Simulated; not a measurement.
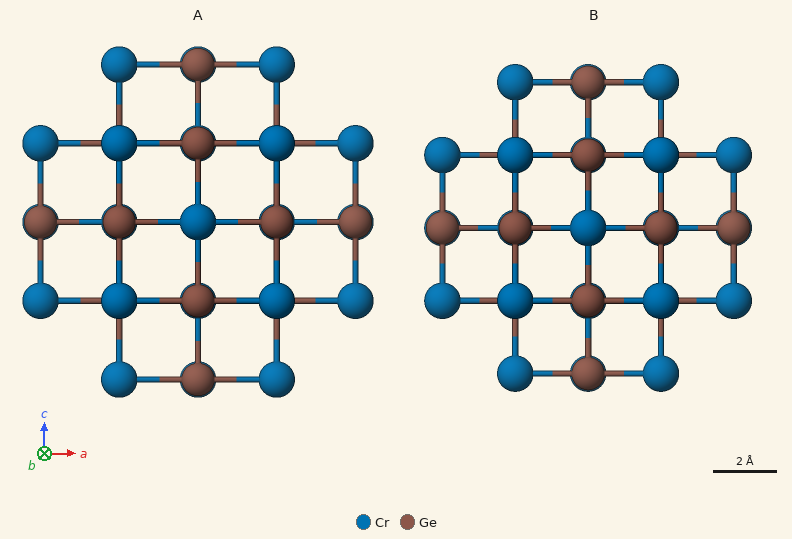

Two geometries of solid CrGe (a generated structure, set up in Fm-3m) (coarse preliminary run), drawn at one scale. One is the start of a relaxation, the other its converged end. The picture is a ball-and-stick view of the conventional cell (4 times the calculation's cell), seen along the b axis. Lengths and directions refer to the drawn axes.

The calculation used DFT PBE, scalar-relativistic, plane waves, PAW. Set-up: plane-wave cutoff 420 eV; k-point mesh 6 × 6 × 6; occupations gaussian; smearing width 0.1 eV; collinear spin; cell and atoms relaxed; force threshold 0.04 eV/Å; at most 70 steps.

> Which one is relaxed?

Structure A is the relaxed one. The atoms keep their places relative to the cell (all moves are under 0.005 Å). Cell: a = b = c 4.645 → 5.021 Å (+8.1 %). Volume +26.2 %. Near-neighbour distances that change, for instance: Cr–Ge 2.323 → 2.510 Å. The space group stays Fm-3m (No. 225). Over 5 accepted moves (7 points after the start) the energy falls by 345 meV per atom. All forces vanish by symmetry, so only the cell relaxes. Pressure: 42.54 GPa at the start and 0.13 GPa at the end. The SCF was repeated twice at an unchanged geometry on a basis and grid sized afresh for the cell, which shifted the energy by 7.5 meV per atom at most.

The PBE cell relaxation behind this (2 atoms in its input) took 7.5 s of wall time on one thread of Intel Xeon 6975P-C (Granite Rapids), with a peak memory of 0.34 GiB. Launch command: `dft run input.yaml --threads 1 --pin off --max-ram 2560MiB --backend cpu --events-out ev --progress --plain --runs-dir out`. The host was shared, so the time is rough. The program was a development build.
